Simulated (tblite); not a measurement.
```xyz
14
charge 0, multiplicity 1
C    -2.7650   -0.3754   -0.0206
C    -1.6630   -0.4150   -0.4846
C    -0.3094   -0.4488   -1.0080
C     0.6734   -0.1268    0.0890
C     1.4799   -1.0321    0.6192
C     0.6688    1.2963    0.5416
Cl    1.4442    2.3313   -0.7116
H    -3.7396   -0.3517    0.3663
H    -0.1095   -1.4395   -1.4219
H    -0.2208    0.2931   -1.8078
H     1.4773   -2.0572    0.2902
H     2.1705   -0.7852    1.4076
H     1.2402    1.4382    1.4573
H    -0.3477    1.6723    0.6611
```

Work out the structure from the coordinates.

The molecule is C6H7Cl. Its SMILES string is `C#CCC(=C)CCl`. It has no ring. Among its groups: alkene, alkyne, C–Cl bond. This geometry has C1 symmetry. Coordination: 2 C linear; 2 C tetrahedral; 2 C trigonal planar.

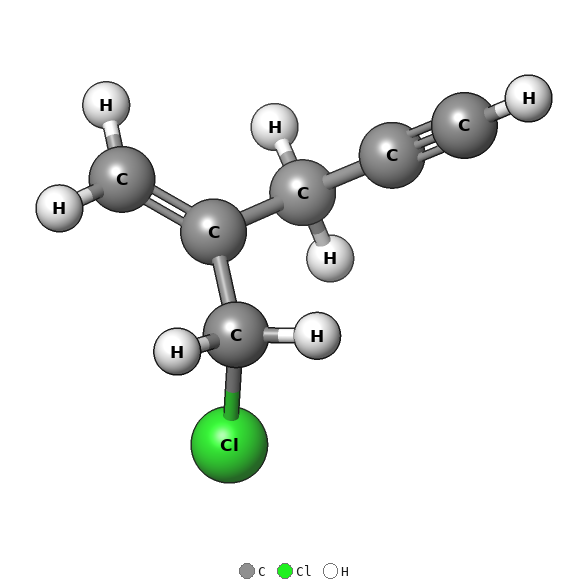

Simulated data, not a measurement (program: tblite).
